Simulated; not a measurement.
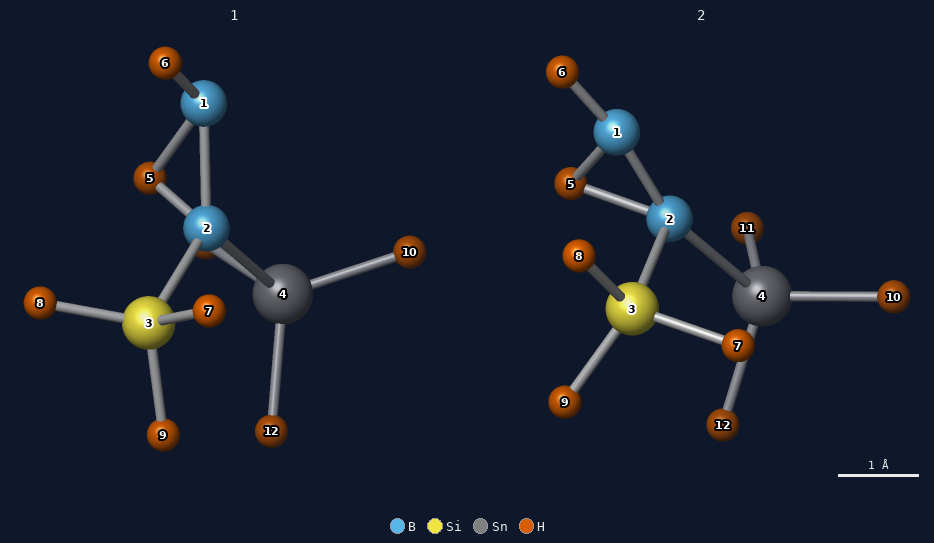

Two geometries of B2SnSiH8, drawn at one scale. One is the start of a relaxation, the other its converged end. The picture is a ball-and-stick view, seen from a free direction.

All numbers below come from an electronic-structure code, RKS r2SCAN-D4/def2-SVP. (no spin polarisation; force threshold 0.02 eV/Å; at most 50 steps)

> Which of the two is the end point?

Structure 2 is the relaxed one. The run was meant to prepare an end point of a later path (hydrogen shift) calculation, from a guessed geometry; whether the relaxed structure still is that end point isn't judged here. The largest move after the best rigid fit is that of H8, 1.46 Å. By element the largest moves are H 1.46 Å, B 0.80 Å, Si 0.28 Å, Sn 0.18 Å. Some distances before and after: B1–Si3 3.044 → 2.398 Å, B2–H5 1.170 → 1.351 Å, B2–Si3 1.921 → 2.066 Å, B1–H5 1.491 → 1.379 Å. Bond angles that change, for instance: B2–B1–H6 123.2° → 170.7°, B1–B2–Sn4 120.4° → 159.2°, B1–B2–Si3 119.8° → 82.8°. Among other motions, torsion angles change about B2–Si3 by about 55°, B2–Sn4 by about 40°. Over 30 accepted moves (35 points after the start) the energy falls by 2.061 eV. The largest force component goes from 3.5 to 0.0099 eV/Å. The line search rejected the trial steps at points 4, 11, 16, 27, 29 of the run, counted from 0. The forces were under the threshold at step 25 (counted from 0), but the run went on from there. Cost: 2.8 min on 2 threads of Intel(R) Xeon(R) Platinum 8259CL CPU @ 2.50GHz (Skylake/Cascade Lake) (shared host), peak memory 0.21 GiB.
